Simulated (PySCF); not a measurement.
## NMR shielding calculation, with input and output: C3H7P

System: C3H7P.
Method: GIAO PBE0/cc-pVDZ NMR shielding, non-relativistic, gas phase (PySCF 2.14.0).

The geometry comes from this level: PBE0-D3(BJ)/def2-SVP. Figures and captions count atoms from 1; the log counts them from 0 in places.

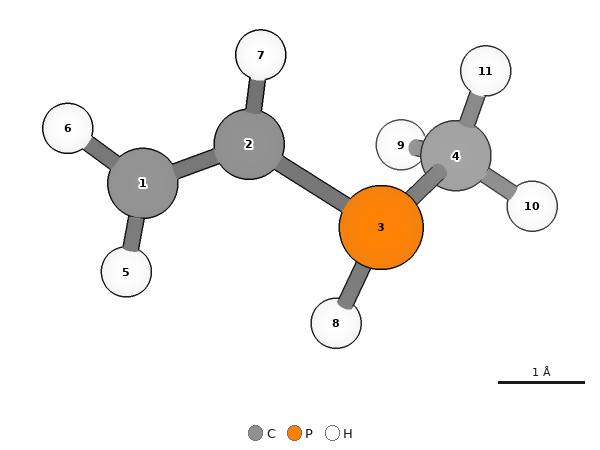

Fig. 1: The structure as given in the input (ball-and-stick view, seen at a tilt; atoms are numbered from 1 in the order of the input). Bond lengths as drawn: C–C 1.34 Å, C–H 1.09 to 1.10 Å, C–P 1.82 to 1.86 Å and H–P 1.43 Å.

Results in brief

```csv
quantity,value
outcome,converged
total energy,−459.575218 hartree
HOMO,−6.47 eV
LUMO,0.01 eV
dipole moment,1.18 D
"isotropic shielding, C",57.8 to 188.0 ppm
"isotropic shielding, P",456.0 ppm
"isotropic shielding, H",25.1 to 30.4 ppm
hardware,"1 CPU thread, shared host"
wall time,5.8 s
peak memory,0.5 GiB
```

Input
```
{"job": {"kind": "nmr", "xc": "PBE0", "basis": "cc-pVDZ", "pop": true}, "charge": 0, "multiplicity": 1}
C      1.984018    -0.177144    -0.642964
C      1.004066    -0.336934     0.251338
P     -0.268015     0.885058     0.703342
C     -1.803957    -0.016854     0.177782
H      2.054097     0.720159    -1.266825
H      2.760051    -0.936586    -0.781516
H      0.986069    -1.253069     0.857620
H     -0.121917     1.722398    -0.445374
H     -1.736555    -0.429247    -0.839033
H     -2.659240     0.672749     0.237038
H     -1.992230    -0.838106     0.885658
```

The first line tells a small driver script what to run in PySCF; the rest is the geometry in Å.

Command:
```bash
OMP_NUM_THREADS=1 python <driver script> task.json out
```

What the program printed
```
coarse grid: 9224 points
cycle   1  E = -459.5385867446  dE =  1.729e-01  |g| = 3.050e-01  |ddm| = 5.728e+00
cycle   2  E = -459.5362711931  dE =  2.316e-03  |g| = 3.227e-01  |ddm| = 1.198e+00
cycle   3  E = -459.5650740471  dE = -2.880e-02  |g| = 2.564e-02  |ddm| = 5.859e-01
cycle   4  E = -459.5652388596  dE = -1.648e-04  |g| = 1.406e-02  |ddm| = 7.351e-02
cycle   5  E = -459.5652842392  dE = -4.538e-05  |g| = 6.243e-03  |ddm| = 2.678e-02
cycle   6  E = -459.5652951698  dE = -1.093e-05  |g| = 7.463e-04  |ddm| = 1.053e-02
cycle   7  E = -459.5652953289  dE = -1.591e-07  |g| = 1.684e-04  |ddm| = 1.744e-03
final grid: 83160 points
cycle   8  E = -459.5752045490  dE = -1.127e-05  |g| = 6.991e-03  |ddm| = 4.885e-02
cycle   9  E = -459.5751996487  dE =  4.900e-06  |g| = 8.145e-03  |ddm| = 2.647e-02
cycle  10  E = -459.5752181701  dE = -1.852e-05  |g| = 3.363e-04  |ddm| = 1.452e-02
cycle  11  E = -459.5752181970  dE = -2.689e-08  |g| = 1.771e-04  |ddm| = 6.853e-04
cycle  12  E = -459.5752182050  dE = -7.974e-09  |g| = 4.545e-05  |ddm| = 2.915e-04
cycle  13  E = -459.5752182056  dE = -5.997e-10  |g| = 6.751e-06  |ddm| = 9.067e-05
```

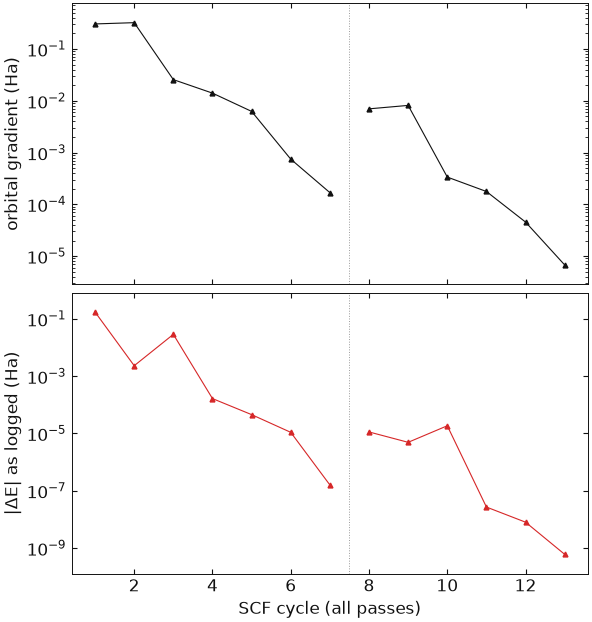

Fig. 2: Convergence of the self-consistent field: orbital gradient and size of the energy change against the SCF cycle. The dotted line marks the change from a coarse to the final integration grid. The first 7 cycles use a coarse grid, the final grid takes over at cycle 8, and the field converges after 13 cycles in all.

```
converged SCF energy = -459.5752182056

GIAO shielding tensors (ppm)
atom      isotropic    diamagn.    paramagn.     s11        s22        s33       span
  0 C       74.119     253.888    -179.769    -33.782     88.526    167.613    201.395
  1 C       57.817     254.315    -196.498    -54.154     56.719    170.885    225.038
  2 P      455.961     968.460    -512.499    405.674    425.118    537.092    131.418
  3 C      187.951     246.368     -58.417    177.275    189.426    197.153     19.878
  4 H       25.476      31.847      -6.371     22.146     24.732     29.551      7.404
  5 H       25.618      29.136      -3.518     22.185     24.768     29.901      7.716
  6 H       25.142      31.445      -6.303     22.931     24.739     27.756      4.825
  7 H       27.552      31.686      -4.135     23.831     27.081     31.743      7.911
  8 H       29.877      30.644      -0.767     25.207     28.140     36.283     11.076
  9 H       30.350      28.691       1.659     26.115     27.409     37.527     11.411
 10 H       30.368      29.794       0.574     26.548     28.094     36.462      9.914
```

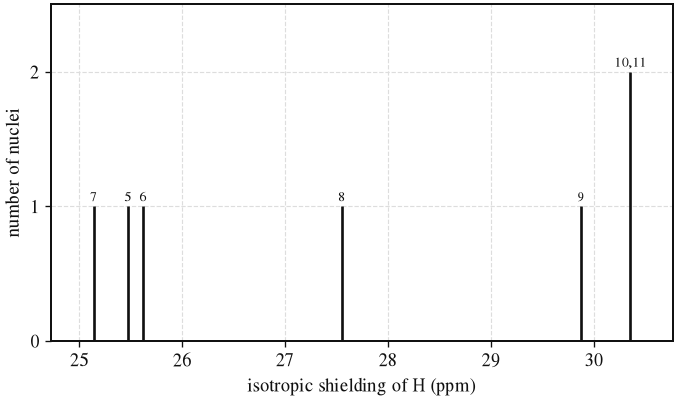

Fig. 3: Isotropic shieldings of the hydrogen nuclei in this fixed geometry, labelled by atom number; shielding grows to the right, so chemical shift grows to the left. The least shielded is H7 (25.1 ppm), the most shielded H11 (30.4 ppm).

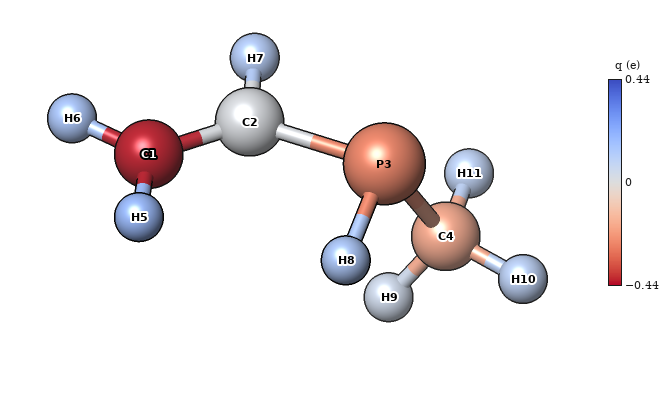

Fig. 4: ESP-fitted charges, as the colour of each atom (ball-and-stick view, seen at a tilt; atoms are numbered from 1 in the order of the input). By element: C −0.42 to +0.01, P −0.26 and H +0.05 to +0.18 e.

Hardware used: one thread of Intel Xeon Platinum 8375C. The machine was shared with other jobs.
